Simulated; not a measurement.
## C6H12: frequency calculation

System: C6H12 (2-hexene).
Method: HF/3-21G, RHF.

The geometry was optimised with HF/3-21G. Figures and captions count atoms from 1; the log counts them from 0 in places.

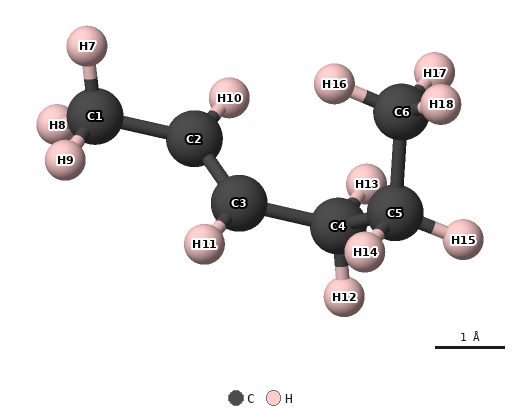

**Figure 1.** The structure (ball-and-stick view, seen at a tilt; atoms are numbered from 1 in the order of the input). Bond lengths as drawn: C–C 1.32 to 1.55 Å and C–H 1.08 to 1.09 Å.

The input
```yaml
crystal:
  periodic: [false, false, false]
  atoms:
    - {symbol: C, position_ang: [0.422807, 0.122684, 2.869135]}
    - {symbol: C, position_ang: [-0.083849, -0.432086, 1.559078]}
    - {symbol: C, position_ang: [0.621840, -0.501732, 0.449303]}
    - {symbol: C, position_ang: [0.123405, -1.054619, -0.863964]}
    - {symbol: C, position_ang: [0.134261, 0.010611, -1.987021]}
    - {symbol: C, position_ang: [-0.887297, 1.133886, -1.733939]}
    - {symbol: H, position_ang: [-0.189388, 0.957865, 3.196703]}
    - {symbol: H, position_ang: [0.384604, -0.633522, 3.647848]}
    - {symbol: H, position_ang: [1.446623, 0.466065, 2.779075]}
    - {symbol: H, position_ang: [-1.098831, -0.792408, 1.564463]}
    - {symbol: H, position_ang: [1.638016, -0.141369, 0.442248]}
    - {symbol: H, position_ang: [0.758310, -1.884421, -1.164403]}
    - {symbol: H, position_ang: [-0.883532, -1.442142, -0.746282]}
    - {symbol: H, position_ang: [1.131231, 0.433168, -2.067195]}
    - {symbol: H, position_ang: [-0.086769, -0.472011, -2.933614]}
    - {symbol: H, position_ang: [-0.686041, 1.627359, -0.791392]}
    - {symbol: H, position_ang: [-1.892888, 0.727633, -1.695041]}
    - {symbol: H, position_ang: [-0.852493, 1.875039, -2.525032]}
basis:
  gaussian: {orbitals: 3-21G.json}
hamiltonian: {xc: hf}
phonons: {temperatures: {t_min: 298.15, t_max: 298.15, t_step: 1}}
```

Launch command:
```bash
dft run molecule.yaml --threads 1 --pin off --max-ram 3480MiB --events-out events.jsonl --progress --plain --runs-dir runs
```

Output
```
Functional definition: HF
  name "HF"
  exchange = exact_x
  correlation = 0
1091 factors; integrals over basis functions are off by at most 5.3e-4 eV
mean field evaluation 1: about -6334.4798 eV, gradient 2.8e1 eV
mean field evaluation 2: about -6334.8549 eV, gradient 2.8e1 eV
mean field evaluation 4: about -6337.1062 eV, gradient 2.5e0 eV
mean field evaluation 8: about -6337.1224 eV, gradient 2.1e-4 eV
mean field -6337.12244434 eV, -232.8849543736 hartree, gradient 2.2e-5 eV, S^2 0.000000; 0 other end points of the search recorded, 0 dependent functions left out
the calculation of the forces begins
reference -6337.12244434 eV, -232.8849543736 hartree; 24, 24 occupied and 54, 54 virtual orbitals, 1091 factors
these checks for a lower state are left out or cut short: stability, starts, cluster_reference, orbital_swaps, neighbouring_geometries, increment
1091 factors; integrals over basis functions are off by at most 5.3e-4 eV
mean field evaluation 16: about -6337.1223 eV, gradient 4.6e-3 eV
mean field -6337.12225178 eV, -232.8849472971 hartree, gradient 2.4e-6 eV, S^2 0.000000; 0 other end points of the search recorded, 0 dependent functions left out
[... from here on the field's lines of each further geometry are left out, up to the last ...]
the calculation of the forces begins
reference -6337.12237525 eV, -232.8849518347 hartree; 24, 24 occupied and 54, 54 virtual orbitals, 1091 factors
these checks for a lower state are left out or cut short: stability, starts, cluster_reference, orbital_swaps, neighbouring_geometries, increment
1091 factors; integrals over basis functions are off by at most 5.3e-4 eV
mean field -6337.12237561 eV, -232.8849518478 hartree, gradient 2.4e-6 eV, S^2 0.000000; 0 other end points of the search recorded, 0 dependent functions left out
the calculation of the forces begins
reference -6337.12237561 eV, -232.8849518478 hartree; 24, 24 occupied and 54, 54 virtual orbitals, 1091 factors
Total energy: -6337.12244434 eV, -232.8849543736 hartree
Atom 0 at     0.422807     0.122684     2.869135 Å, force     0.000149    -0.000374     0.000198 eV/Å
Atom 1 at    -0.083849    -0.432086     1.559078 Å, force    -0.000064     0.000132    -0.000223 eV/Å
Atom 2 at     0.621840    -0.501732     0.449303 Å, force    -0.000085     0.000227     0.000126 eV/Å
Atom 3 at     0.123405    -1.054619    -0.863964 Å, force    -0.000278    -0.000095     0.000144 eV/Å
Atom 4 at     0.134261     0.010611    -1.987021 Å, force     0.000432     0.000028    -0.000365 eV/Å
Atom 5 at    -0.887297     1.133886    -1.733939 Å, force    -0.000193    -0.000312     0.000392 eV/Å
Atom 6 at    -0.189388     0.957865     3.196703 Å, force     0.000007     0.000002    -0.000115 eV/Å
Atom 7 at     0.384604    -0.633522     3.647848 Å, force    -0.000006     0.000065     0.000068 eV/Å
Atom 8 at     1.446623     0.466065     2.779075 Å, force    -0.000012    -0.000013     0.000014 eV/Å
Atom 9 at    -1.098831    -0.792408     1.564463 Å, force    -0.000002     0.000154    -0.000007 eV/Å
Atom 10 at     1.638016    -0.141369     0.442248 Å, force    -0.000083     0.000191    -0.000078 eV/Å
Atom 11 at     0.758310    -1.884421    -1.164403 Å, force    -0.000010     0.000099    -0.000212 eV/Å
Atom 12 at    -0.883532    -1.442142    -0.746282 Å, force    -0.000010    -0.000081     0.000041 eV/Å
Atom 13 at     1.131231     0.433168    -2.067195 Å, force     0.000017    -0.000019    -0.000033 eV/Å
Atom 14 at    -0.086769    -0.472011    -2.933614 Å, force     0.000035    -0.000033     0.000037 eV/Å
Atom 15 at    -0.686041     1.627359    -0.791392 Å, force    -0.000027     0.000069     0.000012 eV/Å
Atom 16 at    -1.892888     0.727633    -1.695041 Å, force    -0.000001     0.000096     0.000007 eV/Å
Atom 17 at    -0.852493     1.875039    -2.525032 Å, force     0.000130    -0.000137    -0.000007 eV/Å
Dipole moment:     0.005016     0.000819     0.013400 e Å
Vibrations: 82.65 109.12 173.86 207.54 261.17 296.29 375.52 481.05 539.14 847.24 854.59 935.47 966.31 1014.29 1055.62 1117.28 1128.35 1171.90 1207.74 1219.90 1284.32 1375.48 1423.75 1471.24 1475.22 1506.44 1519.34 1572.77 1579.18 1647.51 1656.64 1658.48 1665.79 1672.04 1677.48 1883.98 3183.79 3184.34 3193.73 3199.05 3222.73 3225.53 3232.16 3250.12 3254.99 3272.19 3293.54 3308.98 cm⁻¹, zero-point energy 4.831408 eV
```

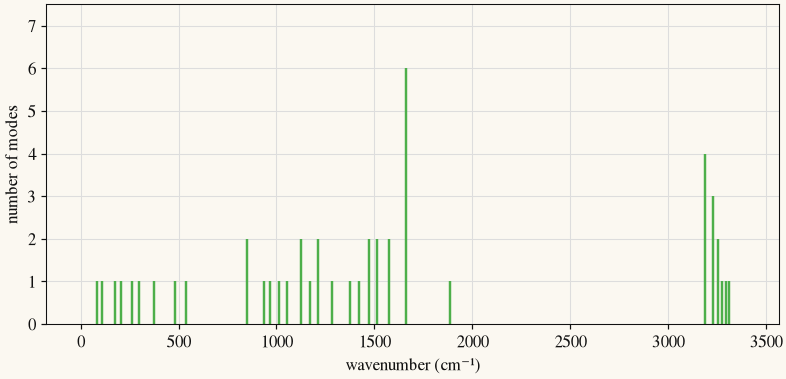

**Figure 2.** Harmonic vibrational wavenumbers from the force constants; neighbouring modes closer than 15 cm⁻¹ are counted in one stick. 48 modes from 83 to 3309 cm⁻¹, none imaginary.

Summary

```tsv
quantity	value
outcome	converged
total energy	−232.884954 hartree
basis functions	78
largest force	0.001 eV/Å
zero-point energy	0.177551 hartree
dipole moment	0.07 D
wavenumbers, lowest and highest	83 and 3309 cm⁻¹
hardware	1 thread of Arm Neoverse V1, 24 GiB of memory available, shared host
wall time	2.4 min
peak memory	0.16 GiB
```
